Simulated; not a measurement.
# WHCl3O2: single-point calculation

- system: WHCl3O2
- method: RKS B97/def2-mTZVPP

The geometry was changed on purpose from one at this level: PBE0-D4/def2-TZVP.

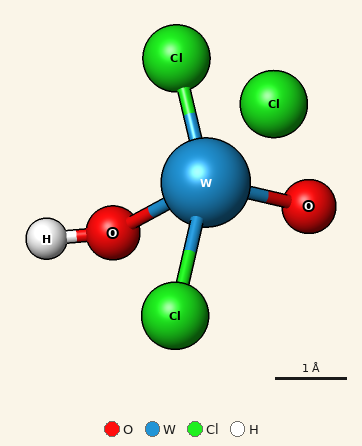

*The structure as given in the input (ball-and-stick view, seen at a tilt). Sticks mark near contacts.*

**Outcome**

| quantity | value |
| --- | --- |
| outcome | refused by the program |
| hardware | 4 threads of Arm Neoverse V1, 23 GiB of memory available, shared host |

**Diagnosis**

The input was spoiled on purpose: periodic. The program refused the input: “YAML parse error: error: line 2 column 3: crystal: missing field `lattice` (a structure is typed as `lattice` and `atoms`, a molecule's as `atoms` in Å alone, or read from a run's directory, `checkpoint`) --> <input>:2:3 | 1 | crystal: 2 | periodic: [true, true, true] | ^ crystal: missing field `lattice` (a structure …”

**Input file**
```yaml
crystal:
  periodic: [true, true, true]
  atoms:
    - {symbol: O, position_ang: [-1.849782, -0.193356, 0.560163]}
    - {symbol: W, position_ang: [-0.183868, 0.140859, -0.099039]}
    - {symbol: O, position_ang: [0.794670, -0.815933, 1.243886]}
    - {symbol: Cl, position_ang: [0.381676, -1.623651, -1.385183]}
    - {symbol: Cl, position_ang: [-0.623448, 1.556384, -2.094690]}
    - {symbol: Cl, position_ang: [0.201012, 1.776986, 0.761382]}
    - {symbol: H, position_ang: [1.706286, -0.976459, 1.421022]}
basis:
  gaussian: {orbitals: def2-mTZVPP}
hamiltonian: {xc: {name: B97}}
output: {forces: true}
```

Command:
```bash
dft run in.yaml --threads 4 --pin off --events-out ev --progress --plain --max-ram 11315MiB
```

**Log**
```
Error: YAML parse error: error: line 2 column 3: crystal: missing field `lattice` (a structure is typed as `lattice` and `atoms`, a molecule's as `atoms` in Å alone, or read from a run's directory, `checkpoint`)
 --> <input>:2:3
  |
1 | crystal:
2 |   periodic: [true, true, true]
  |   ^ crystal: missing field `lattice` (a structure is typed as `lattice` and `atoms`, a molecule's as `atoms` in Å alone, or read from a run's directory, `checkpoint`)
3 |   atoms:
4 |     - {symbol: O, position_ang: [-1.849782, -0.193356, 0.560163]}
  |
```

Cost: the run behind this (7 atoms in its input) lasted 0.05 s of wall time on 4 threads of Arm Neoverse V1. The machine was shared with other jobs. The program was a development build.
